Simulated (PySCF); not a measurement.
# Energy and gradient calculation of CH4Cl2OZr

- system: CH4Cl2OZr, SMILES [CH3][Zr]([OH])([Cl])[Cl]
- method: HF/def2-SVP, RHF, core potentials def2-svp (PySCF 2.14.0)

The geometry comes from this level: GFN2-xTB. Figures and captions count atoms from 1; the log counts them from 0 in places.

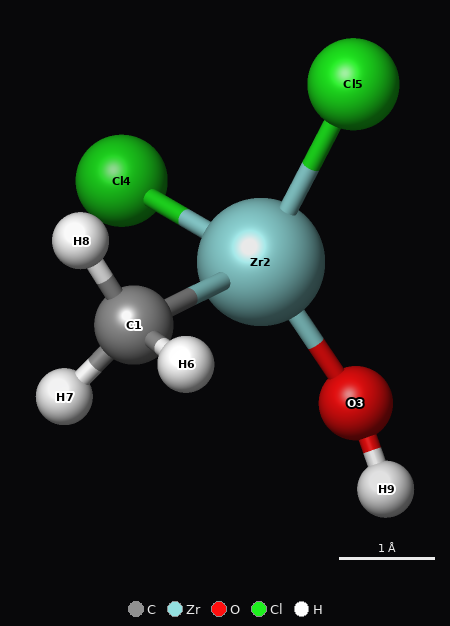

The input geometry (ball-and-stick view, seen at a tilt; atoms are numbered from 1 in the order of the input). Sticks mark near contacts.

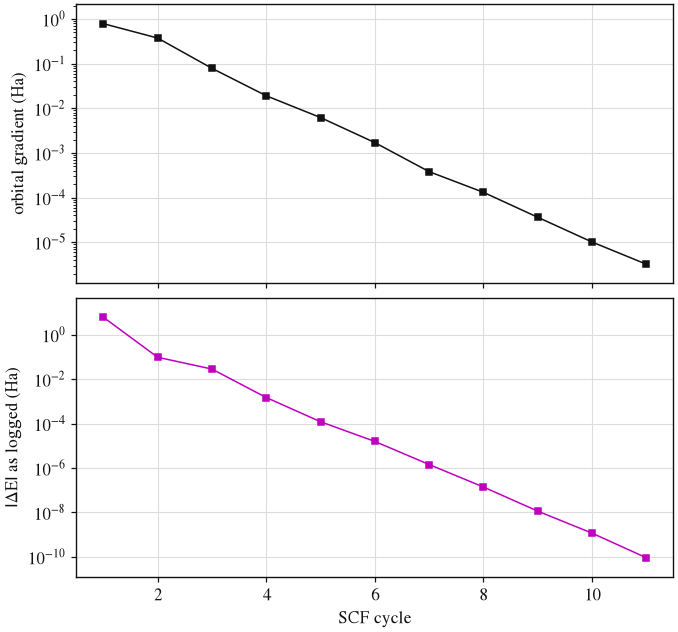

Convergence of the self-consistent field: orbital gradient and size of the energy change against the SCF cycle. The residual falls at every step.

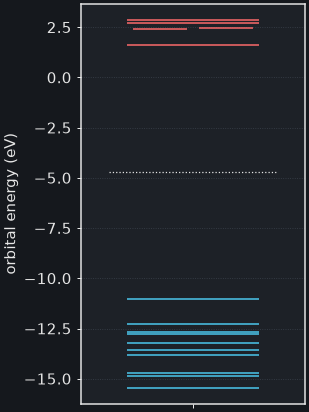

Orbital energies near the frontier; the dotted line parts filled from empty levels, and levels within 0.02 eV of each other stand side by side. Highest filled −11.05 eV, lowest empty 1.61 eV, 12.66 eV apart.

The input and output of the run follow.

## Input file (input.py)
```python
from pyscf import gto

system = gto.M(
    atom='''
C   -1.283090  -0.173370   0.254640
Zr   0.772040   0.282010  -0.441930
O    1.866230  -0.428970   0.850860
Cl   0.781500  -0.580030  -2.554360
Cl   0.690220   2.532000  -0.813010
H   -1.490660   0.213180   1.266280
H   -1.497940  -1.255300   0.250030
H   -1.984870   0.316090  -0.446580
H    2.146570  -0.905610   1.634070
''',
    basis='def2-svp',
    max_memory=1860,
    ecp={'Zr': 'def2-svp'},
    verbose=4,
)

mf = system.RHF()
mf.conv_tol = 1e-10
mf.kernel()
if not mf.converged:
    mf = mf.newton().run(mf.mo_coeff, mf.mo_occ)

e_tot = mf.e_tot
print('E(%s) = %.9f' % ('HF', e_tot))
grad = mf.nuc_grad_method().kernel()
mf.analyze()
```

Launched with:
```bash
OMP_NUM_THREADS=1 python input.py
```

## The program's output
```
PySCF version 2.14.0

[INPUT] num. atoms = 9
[INPUT] num. electrons = 64
[INPUT] charge = 0
[INPUT] spin (= nelec alpha-beta = 2S) = 0
[INPUT] symmetry False subgroup None
[INPUT] Mole.unit = angstrom
[INPUT] Symbol           X                Y                Z      unit          X                Y                Z       unit  Magmom
[INPUT]  1 C     -1.283090000000  -0.173370000000   0.254640000000 AA   -2.424688693168  -0.327621818216   0.481199860359 Bohr   0.0
[INPUT]  2 Zr     0.772040000000   0.282010000000  -0.441930000000 AA    1.458944157209   0.532921664389  -0.835126666229 Bohr   0.0
[INPUT]  3 O      1.866230000000  -0.428970000000   0.850860000000 AA    3.526663585447  -0.810635815655   1.607892370347 Bohr   0.0
[INPUT]  4 Cl     0.781500000000  -0.580030000000  -2.554360000000 AA    1.476820966348  -1.096097844031  -4.827040823544 Bohr   0.0
[INPUT]  5 Cl     0.690220000000   2.532000000000  -0.813010000000 AA    1.304326765697   4.784786547399  -1.536366236533 Bohr   0.0
[INPUT]  6 H     -1.490660000000   0.213180000000   1.266280000000 AA   -2.816939144844   0.402851815235   2.392922397014 Bohr   0.0
[INPUT]  7 H     -1.497940000000  -1.255300000000   0.250030000000 AA   -2.830696351031  -2.372173204167   0.472488222925 Bohr   0.0
[INPUT]  8 H     -1.984870000000   0.316090000000  -0.446580000000 AA   -3.750860692865   0.597323530714  -0.843913892708 Bohr   0.0
[INPUT]  9 H      2.146570000000  -0.905610000000   1.634070000000 AA    4.056429407208  -1.711354875667   3.087944768368 Bohr   0.0

nuclear repulsion = 306.757159038356
number of shells = 51
number of NR pGTOs = 205
number of NR cGTOs = 115
basis = def2-svp
ecp = {'Zr': 'def2-svp'}

******** <class 'pyscf.scf.hf.RHF'> ********
method = RHF
initial guess = minao
damping factor = 0
level_shift factor = 0
DIIS = <class 'pyscf.scf.diis.CDIIS'>
diis_start_cycle = 1
diis_space = 8
diis_damp = 0
SCF conv_tol = 1e-10
SCF conv_tol_grad = None
SCF max_cycles = 50
direct_scf = True
direct_scf_tol = 1e-13
Set gradient conv threshold to 1e-05
Initial guess from minao.
init E= -1074.13451717472
  HOMO = -0.495907395372782  LUMO = -0.27107593655843  gap/eV = 6.11798
cycle= 1 E= -1080.30819196865  delta_E= -6.17  |g|= 0.785  |ddm|= 4.18
  HOMO = -0.353629696133098  LUMO = 0.073743103840634  gap/eV = 11.62941
cycle= 2 E= -1080.4052126495  delta_E= -0.097  |g|= 0.374  |ddm|= 1.16
  HOMO = -0.40021718066501  LUMO = 0.056997684294793  gap/eV = 12.44145
cycle= 3 E= -1080.43369748227  delta_E= -0.0285  |g|= 0.0786  |ddm|= 0.419
  HOMO = -0.407672307929005  LUMO = 0.0590575294833916  gap/eV = 12.70037
cycle= 4 E= -1080.43518992319  delta_E= -0.00149  |g|= 0.0191  |ddm|= 0.0831
  HOMO = -0.404546092620713  LUMO = 0.0593818239177757  gap/eV = 12.62412
cycle= 5 E= -1080.43531064849  delta_E= -0.000121  |g|= 0.00622  |ddm|= 0.0268
  HOMO = -0.405804431480284  LUMO = 0.0591224216926948  gap/eV = 12.65130
cycle= 6 E= -1080.43532631685  delta_E= -1.57e-05  |g|= 0.00171  |ddm|= 0.0124
  HOMO = -0.405944076086762  LUMO = 0.0591377843275492  gap/eV = 12.65552
cycle= 7 E= -1080.43532774716  delta_E= -1.43e-06  |g|= 0.000383  |ddm|= 0.00313
  HOMO = -0.405909998006173  LUMO = 0.0591318719898899  gap/eV = 12.65443
cycle= 8 E= -1080.43532788661  delta_E= -1.39e-07  |g|= 0.000132  |ddm|= 0.00113
  HOMO = -0.405945925975224  LUMO = 0.0591314681996387  gap/eV = 12.65540
cycle= 9 E= -1080.43532789802  delta_E= -1.14e-08  |g|= 3.65e-05  |ddm|= 0.000301
  HOMO = -0.405937240036899  LUMO = 0.0591314583188512  gap/eV = 12.65516
cycle= 10 E= -1080.43532789918  delta_E= -1.16e-09  |g|= 1.02e-05  |ddm|= 0.000106
  HOMO = -0.405938539481397  LUMO = 0.0591314261266051  gap/eV = 12.65520
cycle= 11 E= -1080.43532789927  delta_E= -9.05e-11  |g|= 3.25e-06  |ddm|= 2.93e-05
  HOMO = -0.405937676656727  LUMO = 0.059131551935036  gap/eV = 12.65518
Extra cycle  E= -1080.43532789928  delta_E= -6.82e-12  |g|= 1.44e-06  |ddm|= 6.23e-06
converged SCF energy = -1080.43532789928
E(HF) = -1080.435327899

******** <class 'pyscf.grad.rhf.Gradients'> for <class 'pyscf.scf.hf.RHF'> ********
unit = Eh/Bohr
--------------- RHF gradients ---------------
         x                y                z
0 C     0.0089818130     0.0009930642    -0.0017023497
1 Zr     0.0375526782    -0.0023688325     0.0064210685
2 O    -0.0357881350     0.0323413103    -0.0562982320
3 Cl    -0.0042425665     0.0212654390     0.0361321332
4 Cl    -0.0026698493    -0.0425446722     0.0004127827
5 H    -0.0006123050     0.0017742880     0.0044713040
6 H    -0.0005995825    -0.0050159696    -0.0002817749
7 H    -0.0030144773     0.0039071893    -0.0052465426
8 H     0.0003924243    -0.0103518164     0.0160916108
----------------------------------------------
**** SCF Summaries ****
Total Energy =                       -1080.435327899281219
Nuclear Repulsion Energy =             306.757159038356463
One-electron Energy =                -2117.482133874992542
Two-electron Energy =                  730.289646937354973
Two-electron Coulomb Energy =          805.754211316338228
DFT Exchange-Correlation Energy =      -75.464564378983255
HOMO-LUMO gap [eV] =                    12.655178305234079
**** MO energy ****
MO #1   energy= -104.776286810972  occ= 2
MO #2   energy= -104.776106817861  occ= 2
MO #3   energy= -20.5836340767385  occ= 2
MO #4   energy= -11.2036937344764  occ= 2
MO #5   energy= -10.5422017760642  occ= 2
MO #6   energy= -10.5420370121846  occ= 2
MO #7   energy= -8.01608335829346  occ= 2
MO #8   energy= -8.01591813643924  occ= 2
MO #9   energy= -8.01442973486371  occ= 2
MO #10  energy= -8.01432962657929  occ= 2
MO #11  energy= -8.01426493239818  occ= 2
MO #12  energy= -8.0141678136584   occ= 2
MO #13  energy= -2.60545185533606  occ= 2
MO #14  energy= -1.62067158644717  occ= 2
MO #15  energy= -1.58822204493846  occ= 2
MO #16  energy= -1.57473388746646  occ= 2
MO #17  energy= -1.29413772144453  occ= 2
MO #18  energy= -1.06526666807987  occ= 2
MO #19  energy= -1.05813149714911  occ= 2
MO #20  energy= -0.900554012840402 occ= 2
MO #21  energy= -0.722818644135501 occ= 2
MO #22  energy= -0.567958545369078 occ= 2
MO #23  energy= -0.567769549411145 occ= 2
MO #24  energy= -0.546577637678108 occ= 2
MO #25  energy= -0.540236922159002 occ= 2
MO #26  energy= -0.50829840454483  occ= 2
MO #27  energy= -0.498083167269787 occ= 2
MO #28  energy= -0.485546759102969 occ= 2
MO #29  energy= -0.470085502448051 occ= 2
MO #30  energy= -0.466418088273676 occ= 2
MO #31  energy= -0.451366474835685 occ= 2
MO #32  energy= -0.405937676656727 occ= 2
MO #33  energy= 0.059131551935036  occ= 0
MO #34  energy= 0.0893947489401643 occ= 0
MO #35  energy= 0.0899824006218841 occ= 0
MO #36  energy= 0.098941989948019  occ= 0
MO #37  energy= 0.105905580515647  occ= 0
MO #38  energy= 0.107609798827509  occ= 0
MO #39  energy= 0.128095126832641  occ= 0
MO #40  energy= 0.152518238668353  occ= 0
MO #41  energy= 0.163795491217224  occ= 0
MO #42  energy= 0.234080706063255  occ= 0
MO #43  energy= 0.262239350642072  occ= 0
MO #44  energy= 0.27072798695878   occ= 0
MO #45  energy= 0.290989430922469  occ= 0
MO #46  energy= 0.319362279874614  occ= 0
MO #47  energy= 0.331996540679921  occ= 0
MO #48  energy= 0.345081760566278  occ= 0
MO #49  energy= 0.37466943170311   occ= 0
MO #50  energy= 0.380497745610972  occ= 0
MO #51  energy= 0.395838706825874  occ= 0
MO #52  energy= 0.525551257926971  occ= 0
MO #53  energy= 0.568564054242064  occ= 0
MO #54  energy= 0.580786876651298  occ= 0
MO #55  energy= 0.703645638716537  occ= 0
MO #56  energy= 0.736526288421022  occ= 0
MO #57  energy= 0.757044710908096  occ= 0
MO #58  energy= 0.852433096226374  occ= 0
MO #59  energy= 0.856145700655331  occ= 0
MO #60  energy= 0.860342137544427  occ= 0
MO #61  energy= 0.877637623243721  occ= 0
MO #62  energy= 0.888559908897971  occ= 0
MO #63  energy= 0.913613479096725  occ= 0
MO #64  energy= 0.940970262679485  occ= 0
MO #65  energy= 0.943458526912779  occ= 0
MO #66  energy= 0.948317254760195  occ= 0
MO #67  energy= 0.964108636652068  occ= 0
MO #68  energy= 0.988421895881648  occ= 0
MO #69  energy= 1.03218173926726   occ= 0
MO #70  energy= 1.0470506065515    occ= 0
MO #71  energy= 1.05484677679248   occ= 0
MO #72  energy= 1.06358309516213   occ= 0
MO #73  energy= 1.06706695635546   occ= 0
MO #74  energy= 1.12836158756676   occ= 0
MO #75  energy= 1.15920225700329   occ= 0
MO #76  energy= 1.17041199048634   occ= 0
MO #77  energy= 1.17749296643821   occ= 0
MO #78  energy= 1.18637406472126   occ= 0
MO #79  energy= 1.25648511618644   occ= 0
MO #80  energy= 1.29581260417466   occ= 0
MO #81  energy= 1.32030755936587   occ= 0
MO #82  energy= 1.32905941011453   occ= 0
MO #83  energy= 1.35086893382465   occ= 0
MO #84  energy= 1.39311074289397   occ= 0
MO #85  energy= 1.40793960331115   occ= 0
MO #86  energy= 1.41112364479259   occ= 0
MO #87  energy= 1.42282610756919   occ= 0
MO #88  energy= 1.45032396866395   occ= 0
MO #89  energy= 1.5320635711501    occ= 0
MO #90  energy= 1.54544054066762   occ= 0
MO #91  energy= 1.5506148271121    occ= 0
MO #92  energy= 1.57027680274589   occ= 0
MO #93  energy= 1.73553009287382   occ= 0
MO #94  energy= 1.78039076595636   occ= 0
MO #95  energy= 1.80343406590437   occ= 0
MO #96  energy= 1.84067870830595   occ= 0
MO #97  energy= 1.98746692019091   occ= 0
MO #98  energy= 2.04067862139219   occ= 0
MO #99  energy= 2.06903223415592   occ= 0
MO #100 energy= 2.10091998064513   occ= 0
MO #101 energy= 2.26241834928661   occ= 0
MO #102 energy= 2.26340223863151   occ= 0
MO #103 energy= 2.55436416725407   occ= 0
MO #104 energy= 2.60194445044277   occ= 0
MO #105 energy= 2.74891767001579   occ= 0
MO #106 energy= 2.75108246189226   occ= 0
MO #107 energy= 2.97726363863102   occ= 0
MO #108 energy= 2.97974708021063   occ= 0
MO #109 energy= 3.02611379884842   occ= 0
MO #110 energy= 3.27757549931898   occ= 0
MO #111 energy= 3.27890175081118   occ= 0
MO #112 energy= 3.35329710134043   occ= 0
MO #113 energy= 3.38978058568377   occ= 0
MO #114 energy= 4.12786045047718   occ= 0
MO #115 energy= 33.5490074072982   occ= 0
 ** Mulliken pop on meta-lowdin orthogonal AOs  **
 ** Mulliken pop  **
pop of  0 C 1s            1.99995
pop of  0 C 2s            1.15260
pop of  0 C 3s            0.02048
pop of  0 C 2px           1.34319
pop of  0 C 2py           1.10729
pop of  0 C 2pz           1.12302
pop of  0 C 3px           0.02467
pop of  0 C 3py           0.00681
pop of  0 C 3pz           0.00686
pop of  0 C 3dxy          0.00085
pop of  0 C 3dyz          0.00105
pop of  0 C 3dz^2         0.00149
pop of  0 C 3dxz          0.00142
pop of  0 C 3dx2-y2       0.00205
pop of  1 Zr 4s           1.85401
pop of  1 Zr 5s           0.39145
pop of  1 Zr 6s           0.01645
pop of  1 Zr 7s           0.04040
pop of  1 Zr 8s           0.11725
pop of  1 Zr 4px          1.98304
pop of  1 Zr 4py          1.77884
pop of  1 Zr 4pz          1.80394
pop of  1 Zr 5px          0.01651
pop of  1 Zr 5py          0.10207
pop of  1 Zr 5pz          0.10838
pop of  1 Zr 6px          0.00501
pop of  1 Zr 6py          0.03967
pop of  1 Zr 6pz          0.03476
pop of  1 Zr 4dxy         0.18899
pop of  1 Zr 4dyz         0.24518
pop of  1 Zr 4dz^2        0.21701
pop of  1 Zr 4dxz         0.33143
pop of  1 Zr 4dx2-y2      0.28818
pop of  1 Zr 5dxy         0.02653
pop of  1 Zr 5dyz         0.02097
pop of  1 Zr 5dz^2        0.02419
pop of  1 Zr 5dxz         0.02503
pop of  1 Zr 5dx2-y2      0.00328
pop of  1 Zr 4f-3         0.00250
pop of  1 Zr 4f-2         0.00336
pop of  1 Zr 4f-1         0.00347
pop of  1 Zr 4f+0         0.00461
pop of  1 Zr 4f+1         0.00341
pop of  1 Zr 4f+2         0.00370
pop of  1 Zr 4f+3         0.00302
pop of  2 O 1s            1.99996
pop of  2 O 2s            1.66721
pop of  2 O 3s            0.01051
pop of  2 O 2px           1.81639
pop of  2 O 2py           1.79151
pop of  2 O 2pz           1.60062
pop of  2 O 3px           0.01048
pop of  2 O 3py           0.01144
pop of  2 O 3pz           0.01892
pop of  2 O 3dxy          0.00035
pop of  2 O 3dyz          0.00158
pop of  2 O 3dz^2         0.00114
pop of  2 O 3dxz          0.00081
pop of  2 O 3dx2-y2       0.00042
pop of  3 Cl 1s           2.00000
pop of  3 Cl 2s           1.99998
pop of  3 Cl 3s           1.93887
pop of  3 Cl 4s           0.00568
pop of  3 Cl 2px          1.99999
pop of  3 Cl 2py          1.99999
pop of  3 Cl 2pz          1.99999
pop of  3 Cl 3px          1.93426
pop of  3 Cl 3py          1.93110
pop of  3 Cl 3pz          1.78921
pop of  3 Cl 4px          0.00333
pop of  3 Cl 4py          0.00255
pop of  3 Cl 4pz          0.00490
pop of  3 Cl 3dxy         0.00074
pop of  3 Cl 3dyz         0.00374
pop of  3 Cl 3dz^2        0.00590
pop of  3 Cl 3dxz         0.00384
pop of  3 Cl 3dx2-y2      0.00062
pop of  4 Cl 1s           2.00000
pop of  4 Cl 2s           1.99997
pop of  4 Cl 3s           1.93824
pop of  4 Cl 4s           0.00907
pop of  4 Cl 2px          1.99999
pop of  4 Cl 2py          1.99998
pop of  4 Cl 2pz          1.99999
pop of  4 Cl 3px          1.86821
pop of  4 Cl 3py          1.78587
pop of  4 Cl 3pz          1.94712
pop of  4 Cl 4px          0.00099
pop of  4 Cl 4py          0.01467
pop of  4 Cl 4pz          0.00322
pop of  4 Cl 3dxy         0.00340
pop of  4 Cl 3dyz         0.00429
pop of  4 Cl 3dz^2        0.00222
pop of  4 Cl 3dxz         0.00020
pop of  4 Cl 3dx2-y2      0.00633
pop of  5 H 1s            0.90699
pop of  5 H 2s            0.00678
pop of  5 H 2px           0.00098
pop of  5 H 2py           0.00042
pop of  5 H 2pz           0.00139
pop of  6 H 1s            0.90190
pop of  6 H 2s            0.00640
pop of  6 H 2px           0.00078
pop of  6 H 2py           0.00154
pop of  6 H 2pz           0.00019
pop of  7 H 1s            0.90269
pop of  7 H 2s            0.00650
pop of  7 H 2px           0.00151
pop of  7 H 2py           0.00036
pop of  7 H 2pz           0.00079
pop of  8 H 1s            0.61922
pop of  8 H 2s            0.01851
pop of  8 H 2px           0.00127
pop of  8 H 2py           0.00172
pop of  8 H 2pz           0.00191
 ** Mulliken atomic charges  **
charge of    0C =     -0.79173
charge of    1Zr =      2.31336
charge of    2O =     -0.93134
charge of    3Cl =     -0.62469
charge of    4Cl =     -0.58376
charge of    5H =      0.08345
charge of    6H =      0.08919
charge of    7H =      0.08816
charge of    8H =      0.35737
Dipole moment(X, Y, Z, Debye):  1.30831, -1.83441,  3.24164
```

## Summary

- outcome: converged
- total energy: −1080.435328 hartree
- basis functions: 115
- largest force: 3.812 eV/Å
- HOMO: −11.05 eV
- LUMO: 1.61 eV
- dipole moment: 3.95 D
- hardware: 1 thread of Intel Xeon @ 2.70GHz, 189 GiB of memory available, shared host
- wall time: 22 s
- peak memory: 0.29 GiB
